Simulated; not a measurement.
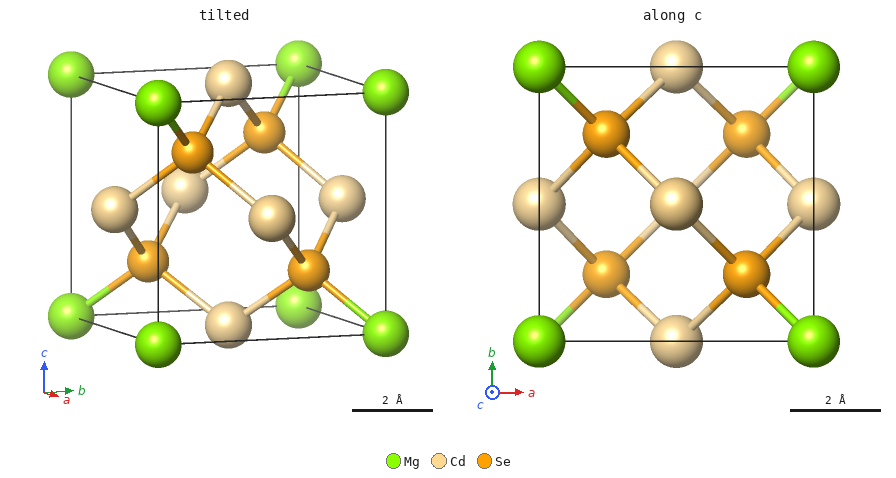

View slightly off an axis and along the c axis, drawn as a ball-and-stick model. The wireframe shows the conventional unit cell. Cell: a = 6.14 Å, b = 6.14 Å, c = 6.14 Å, α = 90.00°, β = 90.00°, γ = 90.00°.

It goes back to a structure type filled with these elements by a generator (whether the compound takes this form wasn't checked). Earlier steps of the study, as a rule a relaxation of our own, may have changed the cell and positions, so they can lie some per cent off the listed ones. It was run through an electronic-structure code as a DFT input.

What is this?

Answer. Its composition is MgCd₃Se₄. The symmetry is that of P-43m (No. 215), on a primitive cubic lattice. The cell has 8 atoms, namely 1 Mg, 3 Cd, 4 Se. The coordination shell of Mg holds four Se in a tetrahedral arrangement at about 2.6 Å. Cd is linked to four Se in a tetrahedral arrangement at about 2.7 Å. Each Se is bonded to three Cd and one Mg in a tetrahedral arrangement (about 2.7 Å to Cd, 2.6 Å to Mg). The bonds build a three-dimensional framework.

Calculation details: DFT PBE, scalar-relativistic, plane waves, PAW; a kinetic-energy cutoff of 420 eV, k-points on a 6×6×6 grid, Gaussian smearing of 0.02 eV, no spin polarisation.

Predict the gap.

Answer. A semiconductor at this level, with a gap of 0.99 eV, direct.

What charge does Bader's analysis assign to each element?

Answer. Mg +1.59 e; Cd +0.73 e; Se -0.94 e.

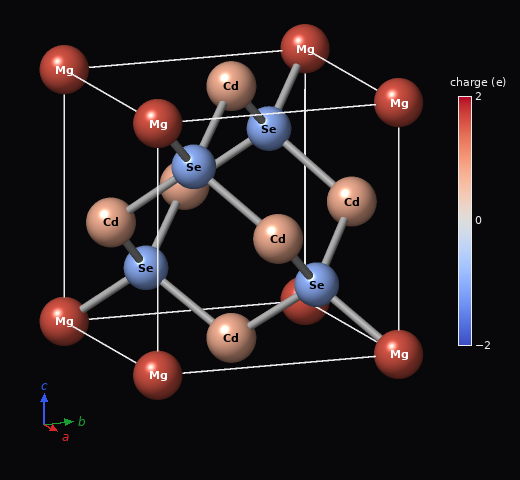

The atoms coloured by those charges. The run's cell of 8 atoms is drawn.

Can this geometry be taken as optimised?

Answer. Yes. All forces vanish to within 0.01 eV/Å. The pressure is 0.0 GPa, close to zero.

Time and hardware: the PBE single point behind this (8 atoms in its input) needed 87 s on 4 threads of Arm Neoverse V1, with a peak memory of 1.4 GiB. Command: `dft run input.yaml --threads 4 --pin off --max-ram 8192MiB --backend cpu --events-out ev --progress --plain --runs-dir out`. The host was shared with other jobs. The program was a development build.
